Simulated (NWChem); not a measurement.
PH$_{3}$F (charge +1): property calculation (part 1 of 2)

- system: PH$_{3}$F, charge +1
- method: mPW1PW91/MINI, RKS (NWChem 7.3.0)

The geometry comes from this level: GFN2-xTB.

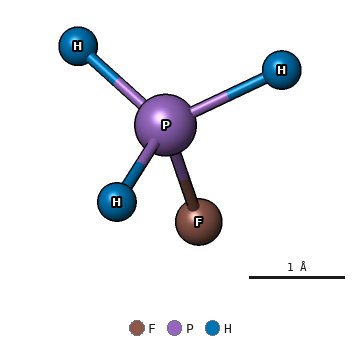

The input geometry (ball-and-stick view, seen at a tilt).

**Key numbers**

```tsv
quantity	value
outcome	converged
total energy	−440.012623 hartree
basis functions	17
HOMO	−18.83 eV
LUMO	−9.22 eV
hardware	1 thread of Intel Xeon @ 2.50GHz (Skylake/Cascade Lake), 192 GiB of memory available, shared host
wall time	4.5 s
peak memory	0.17 GiB
```

**Notes**

Settings chosen away from the usual ones: density_conv set to 1e-07; solver set to cgmin.

**Input file**
```
start fh3p
title "FH3P properties"
memory total 2200 mb
charge 1

geometry units angstrom noautosym nocenter noautoz
   F       -1.365490       0.250400       0.341100
   P        0.122590      -0.022380      -0.030680
   H        0.038180      -0.428620      -1.349370
   H        0.486130      -1.008290       0.868130
   H        0.718590       1.208890       0.170830
end

basis "ao basis" spherical bse
   * library MINI
end

dft
   xc mpw91 0.75 perdew91 1.0 hfexch 0.25
   mult 1
   grid fine
   convergence energy 1e-08 density 1e-07
   cgmin
   direct
   mulliken
   print medium
end

property
   efield
   octupole
   quadrupole
   mulliken
   moldenfile
   molden_norm janpa
end

task dft property
```

Command:
```bash
nwchem fh3p.nw > fh3p.out
```

**Log**
```
Northwest Computational Chemistry Package (NWChem) 7.3.0
             --------------------------------------------------------

           Job information
           ---------------

    nwchem branch   = 7.3.0
    use scalapack   = T
    input           = fh3p.nw
    prefix          = fh3p.
    data base       = ./fh3p.db
    status          = startup
    nproc           =        1

           Memory information
           ------------------

    heap     =     72089598 doubles =      550.0 Mbytes
    stack    =     72089595 doubles =      550.0 Mbytes
    global   =    144179200 doubles =     1100.0 Mbytes (distinct from heap & stack)
    total    =    288358393 doubles =     2200.0 Mbytes
    verify   = yes
    hardfail = no

           Directory information
           ---------------------

  0 permanent = .
  0 scratch   = .

                                NWChem Input Module
                                -------------------

                                  FH3P properties
                                  ---------------

 Scaling coordinates for geometry "geometry" by  1.889725989
 (inverse scale =  0.529177249)

                             Geometry "geometry" -> ""
                             -------------------------

 Output coordinates in angstroms (scale by  1.889725989 to convert to a.u.)

  No.       Tag          Charge          X              Y              Z
 ---- ---------------- ---------- -------------- -------------- --------------
    1 F                    9.0000    -1.36549000     0.25040000     0.34110000
    2 P                   15.0000     0.12259000    -0.02238000    -0.03068000
    3 H                    1.0000     0.03818000    -0.42862000    -1.34937000
    4 H                    1.0000     0.48613000    -1.00829000     0.86813000
    5 H                    1.0000     0.71859000     1.20889000     0.17083000

      Atomic Mass
      -----------

      F                 18.998400
      P                 30.973760
      H                  1.007825

 Effective nuclear repulsion energy (a.u.)      69.9709211339

            Nuclear Dipole moment (a.u.)
            ----------------------------
        X                 Y               Z
 ---------------- ---------------- ----------------
   -17.3999543960     3.1934101536     4.3450280683

            XYZ format geometry
            -------------------
     5
 geometry
 F                    -1.36549000     0.25040000     0.34110000
 P                     0.12259000    -0.02238000    -0.03068000
 H                     0.03818000    -0.42862000    -1.34937000
 H                     0.48613000    -1.00829000     0.86813000
 H                     0.71859000     1.20889000     0.17083000

 ==============================================================================
                                internuclear distances
 ------------------------------------------------------------------------------
       center one      |      center two      | atomic units |  angstroms
 ------------------------------------------------------------------------------
    2 P                |   1 F                |     2.94398  |     1.55789
    3 H                |   2 P                |     2.61240  |     1.38243
    4 H                |   2 P                |     2.61305  |     1.38277
    5 H                |   2 P                |     2.61292  |     1.38270
 ------------------------------------------------------------------------------
                         number of included internuclear distances:          4
 ==============================================================================

 ==============================================================================
                                 internuclear angles
 ------------------------------------------------------------------------------
        center 1       |       center 2       |       center 3       |  degrees
 ------------------------------------------------------------------------------
    1 F                |   2 P                |   3 H                |   102.75
    1 F                |   2 P                |   4 H                |   102.76
    1 F                |   2 P                |   5 H                |   102.77
    3 H                |   2 P                |   4 H                |   115.25
    3 H                |   2 P                |   5 H                |   115.28
    4 H                |   2 P                |   5 H                |   115.27
 ------------------------------------------------------------------------------
                            number of included internuclear angles:          6
 ==============================================================================

 Summary of "ao basis" -> "" (spherical)
 ------------------------------------------------------------------------------
       Tag                 Description            Shells   Functions and Types
 ---------------- ------------------------------  ------  ---------------------
 *                            MINI                    on all atoms

  perdew91 is a nonlocal functional; adding pw91lda local functional.
                              NWChem Property Module
                              ----------------------

                                  FH3P properties

  itol2e modified to match energy
  convergence criterion.

                                 NWChem DFT Module
                                 -----------------

                                  FH3P properties

                      Basis "ao basis" -> "ao basis" (spherical)
                      -----
  [basis functions not shown]

 Summary of "ao basis" -> "ao basis" (spherical)
 ------------------------------------------------------------------------------
       Tag                 Description            Shells   Functions and Types
 ---------------- ------------------------------  ------  ---------------------
 F                            MINI                   3        5   2s1p
 P                            MINI                   5        9   3s2p
 H                            MINI                   1        1   1s

 Summary of "ao basis" -> "ao basis" (spherical)
 ------------------------------------------------------------------------------
       Tag                 Description            Shells   Functions and Types
 ---------------- ------------------------------  ------  ---------------------
 F                            MINI                   3        5   2s1p
 P                            MINI                   5        9   3s2p
 H                            MINI                   1        1   1s

  Caching 1-el integrals

            General Information
            -------------------
          SCF calculation type: DFT
          Wavefunction type:  closed shell.
          No. of atoms     :     5
          No. of electrons :    26
           Alpha electrons :    13
            Beta electrons :    13
          Charge           :     1
          Spin multiplicity:     1
          Use of symmetry is: off; symmetry adaption is: off
          Maximum number of iterations:  50
          This is a Direct SCF calculation.
          AO basis - number of functions:    17
                     number of shells:    11
          Convergence on energy requested:  1.00D-08
          Convergence on density requested:  1.00D-07
          Convergence on gradient requested:  5.00D-04

              XC Information
              --------------
                     Hartree-Fock (Exact) Exchange  0.250
                        mPW91  Exchange Functional  0.750
                Perdew 1991 Correlation Functional  1.000 non-local
            Perdew 1991 LDA Correlation Functional  1.000 local

             Grid Information
             ----------------
          Grid used for XC integration:  fine
          Radial quadrature: Mura-Knowles
          Angular quadrature: Lebedev.
          Tag              B.-S. Rad. Rad. Pts. Rad. Cut. Ang. Pts.
          ---              ---------- --------- --------- ---------
          F                   0.50       70           7.0       590
          P                   1.00      123           7.0       770
          H                   0.35       60           8.0       590
          Grid pruning is: on
          Number of quadrature shells:   373
          Spatial weights used:  Erf1

          Convergence Information
          -----------------------
          Convergence aids based upon iterative change in
          total energy or number of iterations.
          Levelshifting, if invoked, occurs when the
          HOMO/LUMO gap drops below (HL_TOL):  1.00D-02
          DIIS, if invoked, will attempt to extrapolate
          using up to (NFOCK): 10 stored Fock matrices.

                    Damping( 0%)  Levelshifting(0.5)       DIIS
                  --------------- ------------------- ---------------
          dE  on:    start            ASAP                start
          dE off:    2 iters         50 iters            50 iters

      Screening Tolerance Information
      -------------------------------
          Density screening/tol_rho:  1.00D-11
          AO Gaussian exp screening on grid/accAOfunc:  18
          CD Gaussian exp screening on grid/accCDfunc:  20
          XC Gaussian exp screening on grid/accXCfunc:  20
          Schwarz screening/accCoul:  1.00D-09

      Superposition of Atomic Density Guess
      -------------------------------------

 Sum of atomic energies:        -439.21009477

 Renormalizing density from      27.00 to     26

      Non-variational initial energy
      ------------------------------

 Total energy =    -429.445760
 1-e energy   =    -721.030921
 2-e energy   =     221.614240
 HOMO         =      -0.823052
 LUMO         =      -0.331068

 ----------------------------------------------
         Quadratically convergent ROKS

 Convergence threshold     :          5.000E-04
 Maximum no. of iterations :           50
 Final Fock-matrix accuracy:          1.000E-09
 ----------------------------------------------

 Grid_pts file          = ./fh3p.gridpts.0
 Record size in doubles =  12289        No. of grid_pts per rec  =   3070
 Max. records in memory =    104        Max. recs in file   = *********

              iter       energy          gnorm     gmax       time
             ----- ------------------- --------- --------- --------
                 1     -439.9024558473  1.01D+00  5.83D-01      0.8
                 2     -440.0045434910  4.74D-01  1.94D-01      1.6
                 3     -440.0112720786  1.60D-01  6.49D-02      2.0
                 4     -440.0126225482  2.91D-03  1.56D-03      2.8
                 5     -440.0126234174  2.34D-05  1.52D-05      3.9

         Total DFT energy =     -440.012623417424
      One electron energy =     -737.338516764108
           Coulomb energy =      253.263368252644
    Exchange-Corr. energy =      -25.908396039873
 Nuclear repulsion energy =       69.970921133913

 Numeric. integr. density =       25.999999990166

     Total iterative time =      3.8s

                       DFT Final Molecular Orbital Analysis
                       ------------------------------------

 Vector    1  Occ=2.000000D+00  E=-7.738938D+01
              MO Center=  1.2D-01, -2.2D-02, -3.1D-02, r^2= 4.1D-03
   Bfn.  Coefficient  Atom+Function         Bfn.  Coefficient  Atom+Function
  ----- ------------  ---------------      ----- ------------  ---------------
     6      0.987597  2 P  s

 Vector    2  Occ=2.000000D+00  E=-2.488820D+01
              MO Center= -1.4D+00,  2.5D-01,  3.4D-01, r^2= 1.2D-02
   Bfn.  Coefficient  Atom+Function         Bfn.  Coefficient  Atom+Function
  ----- ------------  ---------------      ----- ------------  ---------------
     1      0.990408  1 F  s

 Vector    3  Occ=2.000000D+00  E=-7.237895D+00
              MO Center=  1.2D-01, -2.2D-02, -3.0D-02, r^2= 9.0D-02
   Bfn.  Coefficient  Atom+Function         Bfn.  Coefficient  Atom+Function
  ----- ------------  ---------------      ----- ------------  ---------------
     7      1.024469  2 P  s                  6     -0.288853  2 P  s

 Vector    4  Occ=2.000000D+00  E=-5.349119D+00
              MO Center=  1.2D-01, -2.3D-02, -3.0D-02, r^2= 8.3D-02
   Bfn.  Coefficient  Atom+Function         Bfn.  Coefficient  Atom+Function
  ----- ------------  ---------------      ----- ------------  ---------------
    11      0.720260  2 P  pz                10      0.608571  2 P  py
     9      0.289400  2 P  px
```
